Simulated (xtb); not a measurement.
**Molecular dynamics, with input and output: C₂H₃F₂NO**

- system: C₂H₃F₂NO
- method: GFN1-xTB (xtb 6.7.1)

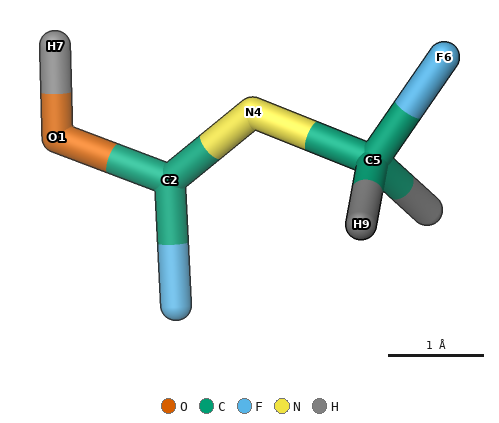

*The input geometry (stick view, seen at a tilt; atoms are numbered from 1 in the order of the input).*

Bond lengths as drawn: C–F 1.33 to 1.37 Å, C–H 1.11 Å, C–N 1.22 to 1.45 Å, C–O 1.34 Å and H–O 0.97 Å.

The input (coord):
```
$coord
      0.891162715029     -4.197329276916     -0.590594216003  o
      0.671514178386     -1.691575112376     -0.792621056535  c
      1.786883449471     -0.936298823516     -2.918026264519  f
     -0.415238969995     -0.357844208138      0.746991729529  n
     -0.578481071544      2.364105963417      0.534669661071  c
     -2.060425085463      3.193669275962      2.500211597817  f
      0.056927999504     -4.714101341861      0.966636486721  h
     -1.534397141960      2.950688290857     -1.231413572947  h
      1.299141357253      3.291181033718      0.663681263599  h
$end
```

File xcontrol:
```
$md
   temp=500
   time=0.1
   step=0.5
   dump=10.0
   hmass=1
   shake=0
$end
```

Run on 1 thread of Intel Xeon (Sapphire Rapids), 360 GiB of memory available, shared host.

Command:
```bash
xtb coord --input xcontrol --gfn 1 --md --parallel 1 | tee out.txt
```

Output:
```
* xtb version 6.7.1
   ID    Z sym.   atoms
    1    8 o      1
    2    6 c      2, 5
    3    9 f      3, 6
    4    7 n      4
    5    1 h      7-9

           -------------------------------------------------
          |                Calculation Setup                |
           -------------------------------------------------

          program call               : xtb coord --input xcontrol --gfn 1 --md --parallel 1
          coordinate file            : coord
          omp threads                :                     1

           -------------------------------------------------
          |                 G F N 1 - x T B                 |
           -------------------------------------------------

      * Hamiltonian:
        H0-scaling (s, p, d)           1.850000    2.250000    2.000000
        zeta-weighting                 0.000000
      * Dispersion:
        s8                             2.400000
        a1                             0.630000
        a2                             5.000000
        s9                             0.000000
      * Repulsion:
        kExp                           1.500000
        rExp                           1.000000
      * Coulomb:
        alpha                          2.000000
        third order                    atomic
        anisotropic                    false
      * Halogen bond correction:
        rad-scale                      1.300000
        damping                        0.440000

          ...................................................
          :                      SETUP                      :
          :.................................................:
          :  # basis functions                  30          :
          :  # atomic orbitals                  30          :
          :  # shells                           18          :
          :  # electrons                        36          :
          :  # halogen bonds                     0          :
          :  max. iterations                   250          :
          :  Hamiltonian                  GFN1-xTB          :
          :  restarted?                      false          :
          :  GBSA solvation                  false          :
          :  PC potential                    false          :
          :  electronic temp.          300.0000000     K    :
          :  accuracy                    1.0000000          :
          :  -> integral cutoff          0.2500000E+02      :
          :  -> integral neglect         0.1000000E-07      :
          :  -> SCF convergence          0.1000000E-05 Eh   :
          :  -> wf. convergence          0.2000000E-04 e    :
          :  Broyden damping             0.4000000          :
          :  net charge                          0          :
          :  unpaired electrons                  0          :
          ...................................................

 iter      E             dE          RMSdq      gap      omega  full diag
   1    -24.0601810 -0.240602E+02  0.733E+00    6.60       0.0  T
   2    -24.1429332 -0.827522E-01  0.431E+00    5.60       1.0  T
   3    -24.1427530  0.180187E-03  0.200E+00    5.99       1.0  T
   4    -24.1490851 -0.633210E-02  0.220E-01    5.67       1.0  T
   5    -24.1494846 -0.399492E-03  0.284E-02    5.73       1.2  T
   6    -24.1494887 -0.417317E-05  0.442E-03    5.74       7.5  T
   7    -24.1494888 -0.997595E-07  0.999E-04    5.74      33.4  T
   8    -24.1494888 -0.577830E-08  0.305E-04    5.74     109.4  T
   9    -24.1494888 -0.512063E-09  0.431E-05    5.74     773.0  T
  10    -24.1494888  0.400036E-11  0.388E-05    5.74     859.8  T

   *** convergence criteria satisfied after 10 iterations ***

         #    Occupation            Energy/Eh            Energy/eV
      -------------------------------------------------------------
         1        2.0000           -0.8984946             -24.4493
       ...           ...                  ...                  ...
        12        2.0000           -0.5782789             -15.7358
        13        2.0000           -0.5737483             -15.6125
        14        2.0000           -0.5670000             -15.4289
        15        2.0000           -0.5205432             -14.1647
        16        2.0000           -0.5155060             -14.0276
        17        2.0000           -0.4754363             -12.9373
        18        2.0000           -0.4688344             -12.7576 (HOMO)
        19                         -0.2579968              -7.0205 (LUMO)
        20                         -0.1540640              -4.1923
        21                         -0.1386159              -3.7719
        22                         -0.0989287              -2.6920
        23                         -0.0357375              -0.9725
       ...                                ...                  ...
        30                          0.7541178              20.5206
      -------------------------------------------------------------
                  HL-Gap            0.2108376 Eh            5.7372 eV
             Fermi-level           -0.3634156 Eh           -9.8890 eV

 SCC (total)                   0 d,  0 h,  0 min,  0.006 sec
 SCC setup                      ...        0 min,  0.000 sec (  1.270%)
 Dispersion                     ...        0 min,  0.000 sec (  0.544%)
 classical contributions        ...        0 min,  0.000 sec (  0.267%)
 integral evaluation            ...        0 min,  0.001 sec ( 23.760%)
 iterations                     ...        0 min,  0.002 sec ( 28.906%)
 molecular gradient             ...        0 min,  0.003 sec ( 43.163%)
 printout                       ...        0 min,  0.000 sec (  1.945%)

         :::::::::::::::::::::::::::::::::::::::::::::::::::::
         ::                     SUMMARY                     ::
         :::::::::::::::::::::::::::::::::::::::::::::::::::::
         :: total energy             -24.008307331653 Eh    ::
         :: gradient norm              0.059393138247 Eh/a0 ::
         :: HOMO-LUMO gap              5.737183287608 eV    ::
         ::.................................................::
         :: SCC energy               -24.149488833663 Eh    ::
         :: -> electrostatic           0.094359124156 Eh    ::
         :: repulsion energy           0.143406155076 Eh    ::
         :: dispersion energy         -0.002224653067 Eh    ::
         :: halogen bond corr.         0.000000000000 Eh    ::
         :: add. restraining           0.000000000000 Eh    ::
         :: total charge              -0.000000000000 e     ::
         :::::::::::::::::::::::::::::::::::::::::::::::::::::

           -------------------------------------------------
          |                Property Printout                |
           -------------------------------------------------

    * Orbital Energies and Occupations

         #    Occupation            Energy/Eh            Energy/eV
      -------------------------------------------------------------
         1        2.0000           -0.8984946             -24.4493
       ...           ...                  ...                  ...
         6        2.0000           -0.6757717             -18.3887
         7        2.0000           -0.6458664             -17.5749
         8        2.0000           -0.6412010             -17.4480
         9        2.0000           -0.6363831             -17.3169
        10        2.0000           -0.5993536             -16.3092
        11        2.0000           -0.5969784             -16.2446
        12        2.0000           -0.5782789             -15.7358
        13        2.0000           -0.5737483             -15.6125
        14        2.0000           -0.5670000             -15.4289
        15        2.0000           -0.5205432             -14.1647
        16        2.0000           -0.5155060             -14.0276
        17        2.0000           -0.4754363             -12.9373
        18        2.0000           -0.4688344             -12.7576 (HOMO)
        19                         -0.2579968              -7.0205 (LUMO)
        20                         -0.1540640              -4.1923
        21                         -0.1386159              -3.7719
        22                         -0.0989287              -2.6920
        23                         -0.0357375              -0.9725
        24                          0.0037192               0.1012
        25                          0.0637290               1.7342
        26                          0.2249231               6.1205
        27                          0.2484360               6.7603
        28                          0.2841268               7.7315
        29                          0.3268606               8.8943
        30                          0.7541178              20.5206
      -------------------------------------------------------------
                  HL-Gap            0.2108376 Eh            5.7372 eV
             Fermi-level           -0.3634156 Eh           -9.8890 eV

  Mulliken/CM5 charges         n(s)   n(p)   n(d)
     1o    -0.48849 -0.67503   1.685  4.803  0.000
     2c     0.61519  0.75312   0.922  2.463  0.000
     3f    -0.24260 -0.25796   1.823  5.420  0.000
     4n    -0.41350 -0.61307   1.501  3.913  0.000
     5c     0.33703  0.32089   1.000  2.663  0.000
     6f    -0.27810 -0.30049   1.825  5.453  0.000
     7h     0.38283  0.55864   0.617  0.000  0.000
     8h     0.04366  0.10737   0.956  0.000  0.000
     9h     0.04398  0.10653   0.956  0.000  0.000

Wiberg/Mayer (AO) data.
largest (>0.10) Wiberg bond orders for each atom

 ---------------------------------------------------------------------------
     #   Z sym  total        # sym  WBO       # sym  WBO       # sym  WBO
 ---------------------------------------------------------------------------
     1   8 o    2.086 --     2 c    1.080     7 h    0.839     4 n    0.113
     2   6 c    3.853 --     4 n    1.797     1 o    1.080     3 f    0.928
     3   9 f    1.097 --     2 c    0.928     4 n    0.115
     4   7 n    3.054 --     2 c    1.797     5 c    0.979     3 f    0.115
                             1 o    0.113
     5   6 c    3.866 --     4 n    0.979     8 h    0.966     9 h    0.964
                             6 f    0.917
     6   9 f    1.002 --     5 c    0.917
     7   1 h    0.871 --     1 o    0.839
     8   1 h    1.017 --     5 c    0.966
     9   1 h    1.017 --     5 c    0.964
 ---------------------------------------------------------------------------

Topologies differ in total number of bonds
Writing topology from bond orders to xtbtopo.mol

 dipole moment from electron density (au)
     X       Y       Z
   0.1734  -0.1832  -0.0733  total (Debye):    0.668

           -------------------------------------------------
          | TOTAL ENERGY              -24.008307331653 Eh   |
          | GRADIENT NORM               0.059393138247 Eh/α |
          | HOMO-LUMO GAP               5.737183287608 eV   |
           -------------------------------------------------
           -------------------------------------------------
          |               Molecular Dynamics                |
           -------------------------------------------------
 trajectories on xtb.trj or xtb.trj.<n>

 MD time /ps        :    0.10
 dt /fs             :    0.50
 SCC accuracy       :    2.00
 temperature /K     :  500.00
 max steps          :   200
 block length (av.) :  5000
 dumpstep(trj) /fs  :   10.00    20
 dumpstep(coords)/fs: 1000.00  2000
 H atoms mass (amu) :     1
 # deg. of freedom  :    27
 SHAKE off
 Berendsen THERMOSTAT on
         time (ps)    <Epot>      Ekin   <T>   T     Etot
      0    0.00      0.00000   0.0428    0.    0.   -23.96556
 average properties
 Epot               :  -23.870208265049772
 Epot (accurate SCC):  -23.987613155285292
 Ekin               :   2.0475410718082867E-002
 Etot               :  -23.849732854331691
 T                  :   478.93551271266136
 normal exit of md()

------------------------------------------------------------------------
------------------------------------------------------------------------
 total:
 *  cpu-time:     0 d,  0 h,  0 min,  1.063 sec
 * ratio c/w:     1.000 speedup
 SCF:
 *  cpu-time:     0 d,  0 h,  0 min,  0.006 sec
 * ratio c/w:     1.000 speedup
 MD:
 *  cpu-time:     0 d,  0 h,  0 min,  1.051 sec
 * ratio c/w:     1.000 speedup
```

Standard error:
```
normal termination of xtb
```

Trajectory as extended XYZ (Å, eV, eV/Å), 10 frames, from step=0 to step=9:
```
9
Properties=species:S:1:pos:R:3 step=0 time_fs=0.0 energy=-653.29932
O     0.4716   -2.2211   -0.3125
C     0.3553   -0.8951   -0.4194
F     0.9456   -0.4955   -1.5441
N    -0.2197   -0.1894    0.3953
C    -0.3061    1.2510    0.2829
F    -1.0903    1.6900    1.3231
H     0.0301   -2.4946    0.5115
H    -0.8120    1.5614   -0.6516
H     0.6875    1.7416    0.3512
9
Properties=species:S:1:pos:R:3 step=1 time_fs=10.0 energy=-652.74225
O     0.4605   -2.1945   -0.2870
C     0.3656   -0.8937   -0.4105
F     0.9709   -0.5211   -1.5922
N    -0.2908   -0.1659    0.3970
C    -0.3315    1.2879    0.2998
F    -1.0625    1.6458    1.3095
H     0.3991   -2.3094    0.6757
H    -0.7036    1.7356   -0.5413
H     0.6652    1.5044    0.5862
9
Properties=species:S:1:pos:R:3 step=2 time_fs=20.0 energy=-652.57797
O     0.4611   -2.1814   -0.2246
C     0.3482   -0.8539   -0.4676
F     0.9670   -0.5300   -1.5896
N    -0.3265   -0.1646    0.3131
C    -0.2408    1.2495    0.2989
F    -1.0987    1.6466    1.3627
H     0.6028   -2.5384    0.6582
H    -0.5389    1.6280   -0.5767
H     0.6694    1.7502    0.4521
9
Properties=species:S:1:pos:R:3 step=3 time_fs=30.0 energy=-652.91604
O     0.4817   -2.1845   -0.2216
C     0.3112   -0.9329   -0.4677
F     0.9629   -0.5203   -1.5783
N    -0.2950   -0.1387    0.2474
C    -0.2443    1.2753    0.3264
F    -1.1013    1.6513    1.3657
H     0.5608   -2.3470    0.7388
H    -0.7473    1.6623   -0.5076
H     0.7632    1.5763    0.5730
9
Properties=species:S:1:pos:R:3 step=4 time_fs=40.0 energy=-652.79160
O     0.5123   -2.2509   -0.2226
C     0.3063   -0.9394   -0.5002
F     0.9634   -0.5152   -1.5769
N    -0.2823   -0.1215    0.2790
C    -0.3296    1.3090    0.3348
F    -1.0733    1.6476    1.3570
H     0.3146   -2.2513    0.7370
H    -0.5877    1.9948   -0.5573
H     0.7233    1.6181    0.6268
9
Properties=species:S:1:pos:R:3 step=5 time_fs=50.0 energy=-652.78650
O     0.5166   -2.2281   -0.2174
C     0.3200   -0.8995   -0.4830
F     0.9633   -0.5217   -1.5895
N    -0.2848   -0.1618    0.3014
C    -0.2793    1.3167    0.2993
F    -1.0958    1.6580    1.3849
H     0.0356   -2.5924    0.5488
H    -0.6977    1.7537   -0.7789
H     0.7410    1.7531    0.5698
9
Properties=species:S:1:pos:R:3 step=6 time_fs=60.0 energy=-652.63116
O     0.5080   -2.1630   -0.2553
C     0.3635   -0.9227   -0.4155
F     0.9601   -0.5330   -1.5930
N    -0.2758   -0.1423    0.3495
C    -0.2671    1.2450    0.3023
F    -1.0989    1.6699    1.3602
H    -0.2315   -2.5641    0.2361
H    -1.0094    1.5778   -0.6243
H     0.7806    1.7133    0.3483
9
Properties=species:S:1:pos:R:3 step=7 time_fs=70.0 energy=-652.74121
O     0.4888   -2.2099   -0.2942
C     0.4031   -0.8256   -0.4019
F     0.9494   -0.5286   -1.5598
N    -0.2172   -0.1845    0.4177
C    -0.3986    1.2244    0.2946
F    -1.0532    1.6796    1.3206
H    -0.3536   -2.5040    0.0886
H    -0.8044    1.6383   -0.7292
H     0.6231    1.7482    0.3187
9
Properties=species:S:1:pos:R:3 step=8 time_fs=80.0 energy=-652.98398
O     0.4542   -2.2191   -0.3313
C     0.4289   -0.9239   -0.4022
F     0.9536   -0.4709   -1.5383
N    -0.1810   -0.2065    0.4825
C    -0.3959    1.2541    0.2092
F    -1.0615    1.7117    1.3295
H    -0.2865   -2.5890    0.1735
H    -1.0525    1.3376   -0.6633
H     0.5866    1.7060    0.3063
9
Properties=species:S:1:pos:R:3 step=9 time_fs=90.0 energy=-652.71299
O     0.4316   -2.2773   -0.3752
C     0.3647   -0.9461   -0.3397
F     0.9601   -0.4005   -1.5069
N    -0.1276   -0.1977    0.4566
C    -0.3542    1.1827    0.2211
F    -1.0755    1.7408    1.3126
H    -0.0657   -2.6017    0.3946
H    -1.0664    1.2888   -0.5207
H     0.4058    1.8119   -0.1620
```

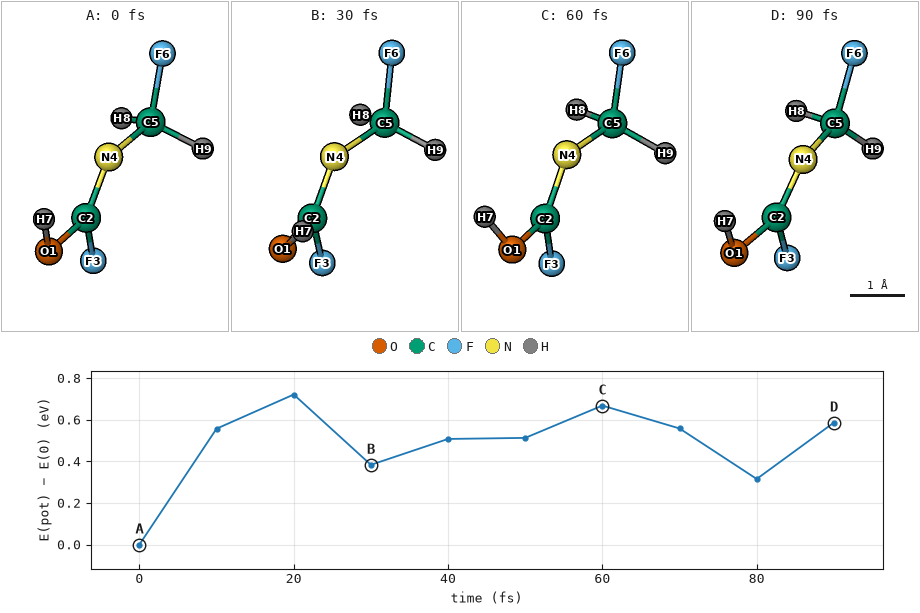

*Frames of the molecular dynamics (ball-and-stick, seen at a tilt) above the curves, on which the letters mark them.*

The trajectory kept here has 10 frames over 90 fs. The potential energy ends 0.586 eV above its first value. After an unweighted best fit of the last frame on the first, the root-mean-square displacement is 0.22 Å, and H9 has moved furthest (0.38 Å).

Summary:

```csv
quantity,value
outcome,finished
trajectory,"10 frames kept, 90 fs"
electrons treated,36
potential energy (first step),−24.008307 hartree
dispersion energy (first step),−0.002225 hartree
basis functions (first step),30
wall time,1.1 s
peak memory,0.068 GiB
```

Remarks:

So short a trajectory is not equilibrated.
